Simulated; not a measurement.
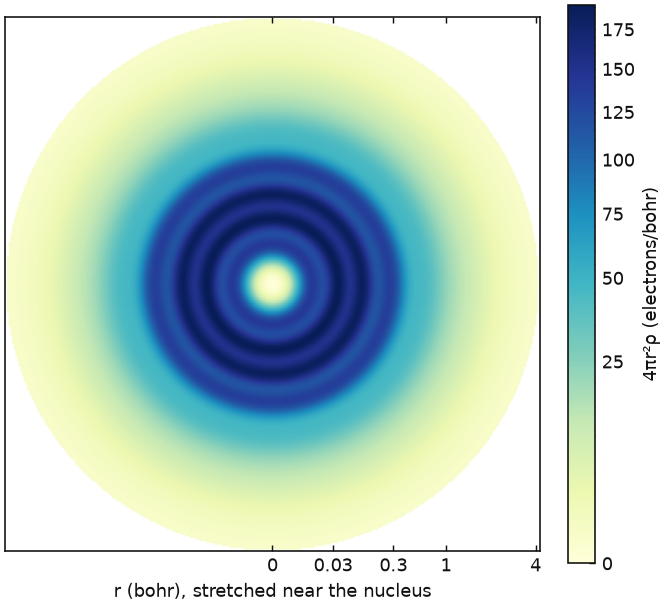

**Figure 1.** The radial density 4πr²ρ as a disc about the nucleus, with the radius drawn as r to the power 0.3. There are 4 maxima, at r = 0.00784, 0.0398, 0.112 and 0.274 bohr, parted by minima at 0.0161, 0.0702 and 0.195 bohr, inside which lie 1.8, 10.8 and 30.1 electrons. The configuration has 7 principal shells, so not every shell has a maximum of its own.

# Atomic calculation, with input and output: Cm⁺

- system: the Cm⁺ ion in the configuration [Rn] 5f7 6d1 7s1 (high spin).
- method: scalar-relativistic Kohn-Sham, PBE, spin-polarised, spherical densities, point nucleus (the in-house radial solver)

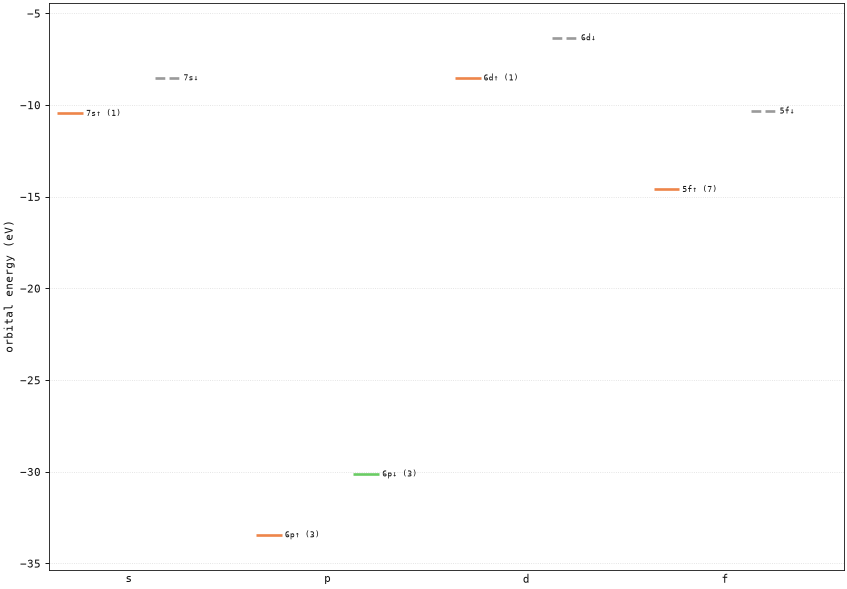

**Figure 2.** The outer levels are drawn by angular momentum (occupations in brackets, up spins at the left of each column and down spins at the right, empty levels dashed). The highest occupied level is 6d up at −8.52 eV. From the top down the occupied levels run 6d up (−8.52 eV), 7s up (−10.4 eV), 5f up (−14.6 eV), 6p down (−30.1 eV), 6p up (−33.4 eV). The lowest empty level drawn is 5f down at −10.3 eV. The largest exchange splitting (down less up) among the shells drawn in both spins is that of 5f, 4.28 eV. The order isn't aufbau: the empty 5f down and 7s down levels lie under the highest occupied one.

These pictures come from the run below.

### Input file
```
Z 96
configuration [Rn] 5f7 7s1 6d1
relativity scalar-relativistic
functional pbe,pbe
spin polarised
nucleus point
c 137.035999084
```

Energies in input and log are in hartree, lengths in bohr.

Launched within a batch (the task file carries these settings):
```bash
python <driver script> task.json out
```

### The program's output
```
1s      1   1.0000       -4740.35281705
2s      1   1.0000        -901.30299357
2p      1   3.0000        -736.09331021
3s      1   1.0000        -230.93981069
3p      1   3.0000        -185.58892170
3d      1   5.0000        -149.05074560
4s      1   1.0000         -60.57146477
4p      1   3.0000         -45.79657519
4d      1   5.0000         -31.90218292
4f      1   7.0000         -17.50473713
5s      1   1.0000         -14.01083485
5p      1   3.0000          -9.36403014
5d      1   5.0000          -4.72966416
5f      1   7.0000          -0.53650764
6s      1   1.0000          -2.34537552
6p      1   3.0000          -1.22871042
7s      1   1.0000          -0.38402712
6d      1   1.0000          -0.31297695
1s      2   1.0000       -4740.35262545
2s      2   1.0000        -901.30150443
2p      2   3.0000        -736.09191159
3s      2   1.0000        -230.90932984
3p      2   3.0000        -185.55673631
3d      2   5.0000        -149.02532584
4s      2   1.0000         -60.55147995
4p      2   3.0000         -45.78005688
4d      2   5.0000         -31.88375444
4f      2   7.0000         -17.47527055
5s      2   1.0000         -13.91384923
5p      2   3.0000          -9.23745000
5d      2   5.0000          -4.57688166
5f      2   0.0000          -0.37932946
6s      2   1.0000          -2.19345454
6p      2   3.0000          -1.10673638
7s      2   0.0000          -0.31364354
6d      2   0.0000          -0.23246743
Etot -31225.70391583451
Ekin 37515.90366355666
Encl -79743.49953539696
Eh 11512.087745937071
Exc -510.1957899312829
err 1.0703927733802411e-08
it 16
```

### Slater integrals of the outer shells (hartree)

| integral | value |
| --- | --- |
| F0(6d,6d) | 0.3283 |
| F2(6d,6d) | 0.1705 |
| F4(6d,6d) | 0.1120 |
| F0(6d,7s) | 0.2838 |
| G2(6d,7s) | 0.1131 |
| F0(6d,5f) | 0.4124 |
| F2(6d,5f) | 0.1279 |
| F4(6d,5f) | 0.0666 |
| G1(6d,5f) | 0.0727 |
| G3(6d,5f) | 0.0538 |
| G5(6d,5f) | 0.0403 |
| F0(6d,6p) | 0.3935 |
| F2(6d,6p) | 0.1769 |
| G1(6d,6p) | 0.1862 |
| G3(6d,6p) | 0.1160 |
| F0(7s,7s) | 0.2592 |
| F0(7s,5f) | 0.3266 |
| G3(7s,5f) | 0.0197 |
| F0(7s,6p) | 0.3161 |
| G1(7s,6p) | 0.0330 |

### Summary

```tsv
quantity	value
outcome	converged
total energy	−31225.7039 hartree
kinetic energy	37515.9037 hartree
electron–nucleus energy	−79743.4995 hartree
Hartree energy	11512.0877 hartree
exchange–correlation energy	−510.195790 hartree
radius at density 0.001 e/bohr³	4.58 bohr
SCF iterations	16
hardware	1 thread of Arm Neoverse V2, 23 GiB of memory available, shared host
```

Run time: the run behind this needed 0.41 s (wall time) on one thread of Arm Neoverse V2. The machine was shared with other jobs, which can slow a run.
